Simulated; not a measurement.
Molecular dynamics of CH$_{6}$OSiZn (part 1 of 4)

The run: molecular dynamics of CH$_{6}$OSiZn. Method and program: RKS PBE-D4/def2-SVP.

It belongs to a series of runs on one base structure; here: dynamics from the highest image of the converged band.

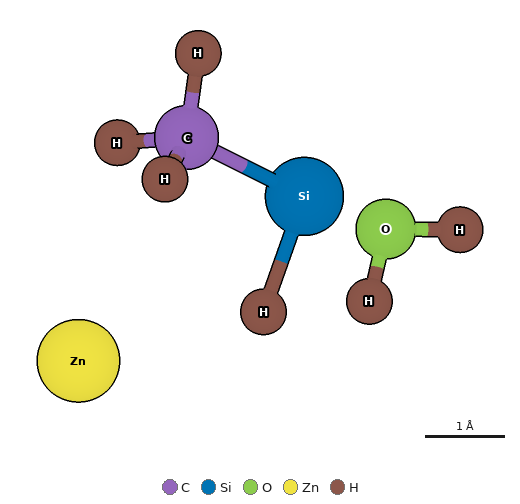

Figure 1. The starting structure (ball-and-stick view, seen at a tilt). Sticks mark near contacts. Bond lengths as drawn: C–H 1.11 Å, C–Si 1.93 Å, H–O 0.98 Å and H–Si 1.57 Å.

**Input**
```yaml
crystal:
  periodic: [false, false, false]
  atoms:
    - { symbol: C, position_ang: [-0.350033, 1.161202, 0.438644] }
    - { symbol: Si, position_ang: [-0.827467, -0.297104, -0.735643] }
    - { symbol: O, position_ang: [1.173169, -0.465687, -1.474787] }
    - { symbol: Zn, position_ang: [-1.321008, -1.415379, 2.683546] }
    - { symbol: H, position_ang: [0.64241, 1.060322, 0.928213] }
    - { symbol: H, position_ang: [-1.106075, 1.190773, 1.256066] }
    - { symbol: H, position_ang: [-0.395862, 2.14109, -0.079244] }
    - { symbol: H, position_ang: [1.624255, -1.146021, -0.934833] }
    - { symbol: H, position_ang: [1.086476, -0.85976, -2.365824] }
    - { symbol: H, position_ang: [-0.442867, -1.420536, 0.286762] }
basis:
  gaussian: { orbitals: def2-SVP }
hamiltonian:
  xc: pbe
  dispersion: d4
md:
  timestep: 0.5
  n_steps: 200
  ensemble: nve
  temperature: 300.0
  initial_velocities: maxwell_boltzmann
  seed: 11838
```

Hardware: 2 threads of Arm Neoverse V1, 24 GiB of memory available, shared host.

Command:
```bash
dft run input.yaml --threads 2 --pin off --max-ram 3072MiB --backend cpu --events-out ev --progress --plain --runs-dir out
```

**Log**
```
Engine: dft, aarch64-unknown-linux-gnu
Functional definition: PBE
  parameter kappa = 0.804
  parameter beta = 0.06672455060314922
  exchange = pbe_x(kappa = kappa, mu = beta*pi^2/3)
  correlation = pbe_c(beta = beta)
1203 factors; their error is unknown
mean field evaluation 1: about -59439.6026 eV, gradient 7.1e1 eV
mean field evaluation 2: about -59413.7086 eV, gradient 1.2e2 eV
mean field evaluation 4: about -59450.2317 eV, gradient 1.1e1 eV
mean field evaluation 8: about -59450.5048 eV, gradient 1.5e-1 eV
mean field evaluation 16: about -59450.4358 eV, gradient 3.0e-4 eV
mean field -59450.43582425 eV, -2184.7632195883 hartree, gradient 3.0e-5 eV, S^2 0.000000; 0 other end points of the search recorded, 0 dependent functions left out
the calculation of the forces begins
reference -59450.43586760 eV, -2184.7632211815 hartree; 32, 32 occupied and 75, 75 virtual orbitals, 1203 factors
md step     0: t =     0.00 fs  T =   300.0 K  F+E_penalty+E_count = -59450.67390495 eV  E_kin = 0.310224 eV  conserved = -59450.36368095 eV  (29 SCF iters)
these checks for a lower state are left out or cut short: starts, cluster_reference, orbital_swaps, neighbouring_geometries, increment
1203 factors; their error is unknown
mean field -59450.42492210 eV, -2184.7628189419 hartree, gradient 2.2e-5 eV, S^2 0.000000; 0 other end points of the search recorded, 0 dependent functions left out
the calculation of the forces begins
reference -59450.42496549 eV, -2184.7628205366 hartree; 32, 32 occupied and 75, 75 virtual orbitals, 1203 factors
md step     1: t =     0.50 fs  T =   289.6 K  F+E_penalty+E_count = -59450.66311586 eV  E_kin = 0.299511 eV  conserved = -59450.36360494 eV  (30 SCF iters, 3 dispersion substeps)
[... from here on the SCF iterations and repeated set-up lines of each step are left out, up to the last step ...]
md step     2: t =     1.00 fs  T =   261.0 K  F+E_penalty+E_count = -59450.63296064 eV  E_kin = 0.269858 eV  conserved = -59450.36310292 eV  (30 SCF iters, 3 dispersion substeps)
md step     3: t =     1.50 fs  T =   221.9 K  F+E_penalty+E_count = -59450.59175387 eV  E_kin = 0.229455 eV  conserved = -59450.36229842 eV  (30 SCF iters, 3 dispersion substeps)
md step     4: t =     2.00 fs  T =   184.5 K  F+E_penalty+E_count = -59450.55225406 eV  E_kin = 0.190748 eV  conserved = -59450.36150608 eV  (29 SCF iters, 3 dispersion substeps)
md step     5: t =     2.50 fs  T =   160.2 K  F+E_penalty+E_count = -59450.52679520 eV  E_kin = 0.165700 eV  conserved = -59450.36109476 eV  (30 SCF iters, 3 dispersion substeps)
md step     6: t =     3.00 fs  T =   155.2 K  F+E_penalty+E_count = -59450.52174230 eV  E_kin = 0.160484 eV  conserved = -59450.36125858 eV  (29 SCF iters, 3 dispersion substeps)
md step     7: t =     3.50 fs  T =   167.0 K  F+E_penalty+E_count = -59450.53460193 eV  E_kin = 0.172719 eV  conserved = -59450.36188264 eV  (30 SCF iters, 3 dispersion substeps)
md step     8: t =     4.00 fs  T =   186.7 K  F+E_penalty+E_count = -59450.55571127 eV  E_kin = 0.193081 eV  conserved = -59450.36263005 eV  (30 SCF iters, 3 dispersion substeps)
md step     9: t =     4.50 fs  T =   203.2 K  F+E_penalty+E_count = -59450.57326931 eV  E_kin = 0.210105 eV  conserved = -59450.36316476 eV  (30 SCF iters, 3 dispersion substeps)
md step    10: t =     5.00 fs  T =   208.1 K  F+E_penalty+E_count = -59450.57849002 eV  E_kin = 0.215172 eV  conserved = -59450.36331822 eV  (30 SCF iters, 3 dispersion substeps)
md step    11: t =     5.50 fs  T =   198.5 K  F+E_penalty+E_count = -59450.56835337 eV  E_kin = 0.205242 eV  conserved = -59450.36311144 eV  (30 SCF iters, 3 dispersion substeps)
md step    12: t =     6.00 fs  T =   176.8 K  F+E_penalty+E_count = -59450.54548863 eV  E_kin = 0.182809 eV  conserved = -59450.36267984 eV  (29 SCF iters, 3 dispersion substeps)
md step    13: t =     6.50 fs  T =   149.0 K  F+E_penalty+E_count = -59450.51621404 eV  E_kin = 0.154029 eV  conserved = -59450.36218478 eV  (30 SCF iters, 3 dispersion substeps)
md step    14: t =     7.00 fs  T =   122.1 K  F+E_penalty+E_count = -59450.48805622 eV  E_kin = 0.126299 eV  conserved = -59450.36175697 eV  (30 SCF iters, 3 dispersion substeps)
md step    15: t =     7.50 fs  T =   102.7 K  F+E_penalty+E_count = -59450.46765946 eV  E_kin = 0.106184 eV  conserved = -59450.36147575 eV  (29 SCF iters, 3 dispersion substeps)
md step    16: t =     8.00 fs  T =    94.9 K  F+E_penalty+E_count = -59450.45946095 eV  E_kin = 0.098088 eV  conserved = -59450.36137262 eV  (30 SCF iters, 3 dispersion substeps)
md step    17: t =     8.50 fs  T =   100.3 K  F+E_penalty+E_count = -59450.46512018 eV  E_kin = 0.103674 eV  conserved = -59450.36144624 eV  (30 SCF iters, 3 dispersion substeps)
md step    18: t =     9.00 fs  T =   117.8 K  F+E_penalty+E_count = -59450.48349487 eV  E_kin = 0.121817 eV  conserved = -59450.36167756 eV  (30 SCF iters, 3 dispersion substeps)
md step    19: t =     9.50 fs  T =   144.0 K  F+E_penalty+E_count = -59450.51093701 eV  E_kin = 0.148900 eV  conserved = -59450.36203695 eV  (29 SCF iters, 3 dispersion substeps)
md step    20: t =    10.00 fs  T =   173.4 K  F+E_penalty+E_count = -59450.54179970 eV  E_kin = 0.179320 eV  conserved = -59450.36247936 eV  (30 SCF iters, 3 dispersion substeps)
md step    21: t =    10.50 fs  T =   199.5 K  F+E_penalty+E_count = -59450.56921796 eV  E_kin = 0.206286 eV  conserved = -59450.36293162 eV  (30 SCF iters, 3 dispersion substeps)
md step    22: t =    11.00 fs  T =   215.7 K  F+E_penalty+E_count = -59450.58633594 eV  E_kin = 0.223053 eV  conserved = -59450.36328258 eV  (30 SCF iters, 3 dispersion substeps)
md step    23: t =    11.50 fs  T =   217.3 K  F+E_penalty+E_count = -59450.58808113 eV  E_kin = 0.224686 eV  conserved = -59450.36339516 eV  (30 SCF iters, 3 dispersion substeps)
md step    24: t =    12.00 fs  T =   203.2 K  F+E_penalty+E_count = -59450.57323635 eV  E_kin = 0.210075 eV  conserved = -59450.36316098 eV  (30 SCF iters, 3 dispersion substeps)
md step    25: t =    12.50 fs  T =   177.3 K  F+E_penalty+E_count = -59450.54596655 eV  E_kin = 0.183380 eV  conserved = -59450.36258640 eV  (29 SCF iters, 3 dispersion substeps)
md step    26: t =    13.00 fs  T =   148.6 K  F+E_penalty+E_count = -59450.51552659 eV  E_kin = 0.153668 eV  conserved = -59450.36185884 eV  (30 SCF iters, 3 dispersion substeps)
md step    27: t =    13.50 fs  T =   127.6 K  F+E_penalty+E_count = -59450.49327847 eV  E_kin = 0.131975 eV  conserved = -59450.36130305 eV  (30 SCF iters, 3 dispersion substeps)
md step    28: t =    14.00 fs  T =   122.4 K  F+E_penalty+E_count = -59450.48777697 eV  E_kin = 0.126575 eV  conserved = -59450.36120243 eV  (30 SCF iters, 3 dispersion substeps)
md step    29: t =    14.50 fs  T =   134.4 K  F+E_penalty+E_count = -59450.50056792 eV  E_kin = 0.138964 eV  conserved = -59450.36160437 eV  (31 SCF iters, 3 dispersion substeps)
md step    30: t =    15.00 fs  T =   157.8 K  F+E_penalty+E_count = -59450.52548273 eV  E_kin = 0.163194 eV  conserved = -59450.36228833 eV  (30 SCF iters, 3 dispersion substeps)
md step    31: t =    15.50 fs  T =   182.7 K  F+E_penalty+E_count = -59450.55188833 eV  E_kin = 0.188962 eV  conserved = -59450.36292625 eV  (30 SCF iters, 3 dispersion substeps)
md step    32: t =    16.00 fs  T =   199.5 K  F+E_penalty+E_count = -59450.56961472 eV  E_kin = 0.206334 eV  conserved = -59450.36328027 eV  (30 SCF iters, 3 dispersion substeps)
md step    33: t =    16.50 fs  T =   202.5 K  F+E_penalty+E_count = -59450.57266805 eV  E_kin = 0.209381 eV  conserved = -59450.36328751 eV  (30 SCF iters, 3 dispersion substeps)
md step    34: t =    17.00 fs  T =   190.9 K  F+E_penalty+E_count = -59450.56038263 eV  E_kin = 0.197362 eV  conserved = -59450.36302029 eV  (30 SCF iters, 3 dispersion substeps)
md step    35: t =    17.50 fs  T =   168.1 K  F+E_penalty+E_count = -59450.53647385 eV  E_kin = 0.173870 eV  conserved = -59450.36260409 eV  (30 SCF iters, 3 dispersion substeps)
md step    36: t =    18.00 fs  T =   140.2 K  F+E_penalty+E_count = -59450.50717413 eV  E_kin = 0.145018 eV  conserved = -59450.36215646 eV  (29 SCF iters, 3 dispersion substeps)
md step    37: t =    18.50 fs  T =   113.7 K  F+E_penalty+E_count = -59450.47938155 eV  E_kin = 0.117616 eV  conserved = -59450.36176594 eV  (30 SCF iters, 3 dispersion substeps)
md step    38: t =    19.00 fs  T =    94.5 K  F+E_penalty+E_count = -59450.45920373 eV  E_kin = 0.097709 eV  conserved = -59450.36149424 eV  (30 SCF iters, 3 dispersion substeps)
md step    39: t =    19.50 fs  T =    86.6 K  F+E_penalty+E_count = -59450.45092024 eV  E_kin = 0.089538 eV  conserved = -59450.36138219 eV  (30 SCF iters, 3 dispersion substeps)
md step    40: t =    20.00 fs  T =    91.7 K  F+E_penalty+E_count = -59450.45628715 eV  E_kin = 0.094833 eV  conserved = -59450.36145397 eV  (30 SCF iters, 3 dispersion substeps)
md step    41: t =    20.50 fs  T =   108.7 K  F+E_penalty+E_count = -59450.47414927 eV  E_kin = 0.112437 eV  conserved = -59450.36171198 eV  (30 SCF iters, 3 dispersion substeps)
md step    42: t =    21.00 fs  T =   133.8 K  F+E_penalty+E_count = -59450.50043559 eV  E_kin = 0.138310 eV  conserved = -59450.36212585 eV  (30 SCF iters, 3 dispersion substeps)
md step    43: t =    21.50 fs  T =   160.6 K  F+E_penalty+E_count = -59450.52870126 eV  E_kin = 0.166082 eV  conserved = -59450.36261971 eV  (30 SCF iters, 3 dispersion substeps)
md step    44: t =    22.00 fs  T =   182.1 K  F+E_penalty+E_count = -59450.55139559 eV  E_kin = 0.188330 eV  conserved = -59450.36306605 eV  (29 SCF iters, 3 dispersion substeps)
md step    45: t =    22.50 fs  T =   192.1 K  F+E_penalty+E_count = -59450.56190495 eV  E_kin = 0.198603 eV  conserved = -59450.36330235 eV  (30 SCF iters, 3 dispersion substeps)
md step    46: t =    23.00 fs  T =   187.5 K  F+E_penalty+E_count = -59450.55705274 eV  E_kin = 0.193866 eV  conserved = -59450.36318711 eV  (30 SCF iters, 3 dispersion substeps)
md step    47: t =    23.50 fs  T =   170.7 K  F+E_penalty+E_count = -59450.53915804 eV  E_kin = 0.176467 eV  conserved = -59450.36269141 eV  (30 SCF iters, 3 dispersion substeps)
md step    48: t =    24.00 fs  T =   149.2 K  F+E_penalty+E_count = -59450.51628922 eV  E_kin = 0.154314 eV  conserved = -59450.36197569 eV  (30 SCF iters, 3 dispersion substeps)
md step    49: t =    24.50 fs  T =   133.7 K  F+E_penalty+E_count = -59450.49966832 eV  E_kin = 0.138304 eV  conserved = -59450.36136385 eV  (29 SCF iters, 3 dispersion substeps)
md step    50: t =    25.00 fs  T =   133.0 K  F+E_penalty+E_count = -59450.49873300 eV  E_kin = 0.137557 eV  conserved = -59450.36117608 eV  (31 SCF iters, 3 dispersion substeps)
md step    51: t =    25.50 fs  T =   149.7 K  F+E_penalty+E_count = -59450.51636164 eV  E_kin = 0.154842 eV  conserved = -59450.36152001 eV  (30 SCF iters, 3 dispersion substeps)
md step    52: t =    26.00 fs  T =   179.0 K  F+E_penalty+E_count = -59450.54727538 eV  E_kin = 0.185056 eV  conserved = -59450.36221965 eV  (30 SCF iters, 3 dispersion substeps)
md step    53: t =    26.50 fs  T =   210.5 K  F+E_penalty+E_count = -59450.58063899 eV  E_kin = 0.217695 eV  conserved = -59450.36294389 eV  (30 SCF iters, 3 dispersion substeps)
md step    54: t =    27.00 fs  T =   233.7 K  F+E_penalty+E_count = -59450.60503063 eV  E_kin = 0.241621 eV  conserved = -59450.36340991 eV  (30 SCF iters, 3 dispersion substeps)
md step    55: t =    27.50 fs  T =   241.1 K  F+E_penalty+E_count = -59450.61281360 eV  E_kin = 0.249311 eV  conserved = -59450.36350222 eV  (30 SCF iters, 3 dispersion substeps)
md step    56: t =    28.00 fs  T =   230.9 K  F+E_penalty+E_count = -59450.60207045 eV  E_kin = 0.238806 eV  conserved = -59450.36326472 eV  (30 SCF iters, 3 dispersion substeps)
md step    57: t =    28.50 fs  T =   206.2 K  F+E_penalty+E_count = -59450.57609505 eV  E_kin = 0.213269 eV  conserved = -59450.36282583 eV  (30 SCF iters, 3 dispersion substeps)
md step    58: t =    29.00 fs  T =   173.3 K  F+E_penalty+E_count = -59450.54149626 eV  E_kin = 0.179170 eV  conserved = -59450.36232638 eV  (30 SCF iters, 3 dispersion substeps)
md step    59: t =    29.50 fs  T =   139.4 K  F+E_penalty+E_count = -59450.50600916 eV  E_kin = 0.144131 eV  conserved = -59450.36187836 eV  (30 SCF iters, 3 dispersion substeps)
md step    60: t =    30.00 fs  T =   111.3 K  F+E_penalty+E_count = -59450.47667268 eV  E_kin = 0.115116 eV  conserved = -59450.36155673 eV  (29 SCF iters, 3 dispersion substeps)
md step    61: t =    30.50 fs  T =    94.0 K  F+E_penalty+E_count = -59450.45858150 eV  E_kin = 0.097179 eV  conserved = -59450.36140258 eV  (30 SCF iters, 3 dispersion substeps)
md step    62: t =    31.00 fs  T =    89.7 K  F+E_penalty+E_count = -59450.45418643 eV  E_kin = 0.092756 eV  conserved = -59450.36143052 eV  (30 SCF iters, 3 dispersion substeps)
md step    63: t =    31.50 fs  T =    98.1 K  F+E_penalty+E_count = -59450.46304205 eV  E_kin = 0.101408 eV  conserved = -59450.36163378 eV  (30 SCF iters, 3 dispersion substeps)
md step    64: t =    32.00 fs  T =   116.0 K  F+E_penalty+E_count = -59450.48193123 eV  E_kin = 0.119947 eV  conserved = -59450.36198381 eV  (30 SCF iters, 3 dispersion substeps)
md step    65: t =    32.50 fs  T =   138.2 K  F+E_penalty+E_count = -59450.50537044 eV  E_kin = 0.142946 eV  conserved = -59450.36242407 eV  (30 SCF iters, 3 dispersion substeps)
md step    66: t =    33.00 fs  T =   158.3 K  F+E_penalty+E_count = -59450.52657071 eV  E_kin = 0.163707 eV  conserved = -59450.36286350 eV  (30 SCF iters, 3 dispersion substeps)
md step    67: t =    33.50 fs  T =   170.0 K  F+E_penalty+E_count = -59450.53893153 eV  E_kin = 0.175754 eV  conserved = -59450.36317737 eV  (29 SCF iters, 3 dispersion substeps)
md step    68: t =    34.00 fs  T =   169.0 K  F+E_penalty+E_count = -59450.53800396 eV  E_kin = 0.174771 eV  conserved = -59450.36323247 eV  (30 SCF iters, 3 dispersion substeps)
md step    69: t =    34.50 fs  T =   155.2 K  F+E_penalty+E_count = -59450.52348490 eV  E_kin = 0.160537 eV  conserved = -59450.36294824 eV  (30 SCF iters, 3 dispersion substeps)
md step    70: t =    35.00 fs  T =   133.4 K  F+E_penalty+E_count = -59450.50029434 eV  E_kin = 0.137917 eV  conserved = -59450.36237737 eV  (30 SCF iters, 3 dispersion substeps)
md step    71: t =    35.50 fs  T =   112.0 K  F+E_penalty+E_count = -59450.47758863 eV  E_kin = 0.115848 eV  conserved = -59450.36174020 eV  (30 SCF iters, 3 dispersion substeps)
md step    72: t =    36.00 fs  T =   100.6 K  F+E_penalty+E_count = -59450.46531951 eV  E_kin = 0.103979 eV  conserved = -59450.36134040 eV  (31 SCF iters, 3 dispersion substeps)
md step    73: t =    36.50 fs  T =   104.7 K  F+E_penalty+E_count = -59450.46965833 eV  E_kin = 0.108274 eV  conserved = -59450.36138394 eV  (30 SCF iters, 3 dispersion substeps)
md step    74: t =    37.00 fs  T =   123.9 K  F+E_penalty+E_count = -59450.48993164 eV  E_kin = 0.128091 eV  conserved = -59450.36184107 eV  (30 SCF iters, 3 dispersion substeps)
md step    75: t =    37.50 fs  T =   151.4 K  F+E_penalty+E_count = -59450.51905333 eV  E_kin = 0.156578 eV  conserved = -59450.36247503 eV  (30 SCF iters, 3 dispersion substeps)
md step    76: t =    38.00 fs  T =   178.0 K  F+E_penalty+E_count = -59450.54704890 eV  E_kin = 0.184044 eV  conserved = -59450.36300467 eV  (30 SCF iters, 3 dispersion substeps)
md step    77: t =    38.50 fs  T =   195.4 K  F+E_penalty+E_count = -59450.56533301 eV  E_kin = 0.202078 eV  conserved = -59450.36325514 eV  (30 SCF iters, 3 dispersion substeps)
md step    78: t =    39.00 fs  T =   199.5 K  F+E_penalty+E_count = -59450.56949300 eV  E_kin = 0.206290 eV  conserved = -59450.36320253 eV  (30 SCF iters, 3 dispersion substeps)
md step    79: t =    39.50 fs  T =   190.4 K  F+E_penalty+E_count = -59450.55982510 eV  E_kin = 0.196898 eV  conserved = -59450.36292708 eV  (30 SCF iters, 3 dispersion substeps)
md step    80: t =    40.00 fs  T =   171.8 K  F+E_penalty+E_count = -59450.54022851 eV  E_kin = 0.177686 eV  conserved = -59450.36254237 eV  (28 SCF iters, 3 dispersion substeps)
md step    81: t =    40.50 fs  T =   149.3 K  F+E_penalty+E_count = -59450.51649155 eV  E_kin = 0.154344 eV  conserved = -59450.36214762 eV  (30 SCF iters, 3 dispersion substeps)
md step    82: t =    41.00 fs  T =   128.5 K  F+E_penalty+E_count = -59450.49471899 eV  E_kin = 0.132907 eV  conserved = -59450.36181184 eV  (30 SCF iters, 3 dispersion substeps)
md step    83: t =    41.50 fs  T =   114.7 K  F+E_penalty+E_count = -59450.48018029 eV  E_kin = 0.118600 eV  conserved = -59450.36158039 eV  (31 SCF iters, 3 dispersion substeps)
md step    84: t =    42.00 fs  T =   111.3 K  F+E_penalty+E_count = -59450.47652842 eV  E_kin = 0.115042 eV  conserved = -59450.36148614 eV  (30 SCF iters, 3 dispersion substeps)
md step    85: t =    42.50 fs  T =   119.6 K  F+E_penalty+E_count = -59450.48524208 eV  E_kin = 0.123688 eV  conserved = -59450.36155457 eV  (30 SCF iters, 3 dispersion substeps)
md step    86: t =    43.00 fs  T =   138.7 K  F+E_penalty+E_count = -59450.50522223 eV  E_kin = 0.143425 eV  conserved = -59450.36179711 eV  (30 SCF iters, 3 dispersion substeps)
md step    87: t =    43.50 fs  T =   164.8 K  F+E_penalty+E_count = -59450.53264440 eV  E_kin = 0.170449 eV  conserved = -59450.36219573 eV  (30 SCF iters, 3 dispersion substeps)
md step    88: t =    44.00 fs  T =   192.1 K  F+E_penalty+E_count = -59450.56131218 eV  E_kin = 0.198629 eV  conserved = -59450.36268334 eV  (30 SCF iters, 3 dispersion substeps)
md step    89: t =    44.50 fs  T =   213.4 K  F+E_penalty+E_count = -59450.58378419 eV  E_kin = 0.220648 eV  conserved = -59450.36313627 eV  (30 SCF iters, 3 dispersion substeps)
md step    90: t =    45.00 fs  T =   222.4 K  F+E_penalty+E_count = -59450.59335003 eV  E_kin = 0.229956 eV  conserved = -59450.36339410 eV  (31 SCF iters, 3 dispersion substeps)
md step    91: t =    45.50 fs  T =   215.8 K  F+E_penalty+E_count = -59450.58649729 eV  E_kin = 0.223179 eV  conserved = -59450.36331831 eV  (30 SCF iters, 3 dispersion substeps)
md step    92: t =    46.00 fs  T =   195.4 K  F+E_penalty+E_count = -59450.56493977 eV  E_kin = 0.202061 eV  conserved = -59450.36287876 eV  (30 SCF iters, 3 dispersion substeps)
md step    93: t =    46.50 fs  T =   168.0 K  F+E_penalty+E_count = -59450.53592130 eV  E_kin = 0.173704 eV  conserved = -59450.36221690 eV  (30 SCF iters, 3 dispersion substeps)
md step    94: t =    47.00 fs  T =   143.4 K  F+E_penalty+E_count = -59450.50993273 eV  E_kin = 0.148319 eV  conserved = -59450.36161355 eV  (30 SCF iters, 3 dispersion substeps)
md step    95: t =    47.50 fs  T =   130.6 K  F+E_penalty+E_count = -59450.49640796 eV  E_kin = 0.135064 eV  conserved = -59450.36134426 eV  (30 SCF iters, 3 dispersion substeps)
md step    96: t =    48.00 fs  T =   133.5 K  F+E_penalty+E_count = -59450.49956826 eV  E_kin = 0.138055 eV  conserved = -59450.36151366 eV  (30 SCF iters, 3 dispersion substeps)
md step    97: t =    48.50 fs  T =   149.7 K  F+E_penalty+E_count = -59450.51683141 eV  E_kin = 0.154830 eV  conserved = -59450.36200166 eV  (30 SCF iters, 3 dispersion substeps)
md step    98: t =    49.00 fs  T =   172.1 K  F+E_penalty+E_count = -59450.54056812 eV  E_kin = 0.178007 eV  conserved = -59450.36256078 eV  (30 SCF iters, 3 dispersion substeps)
```

Cost: the PBE-D4/def2-SVP dynamics run behind this (10 atoms in its input) needed 7.1 min (wall time) on 2 threads of Arm Neoverse V1. The machine was shared with other jobs. The program was a development build.
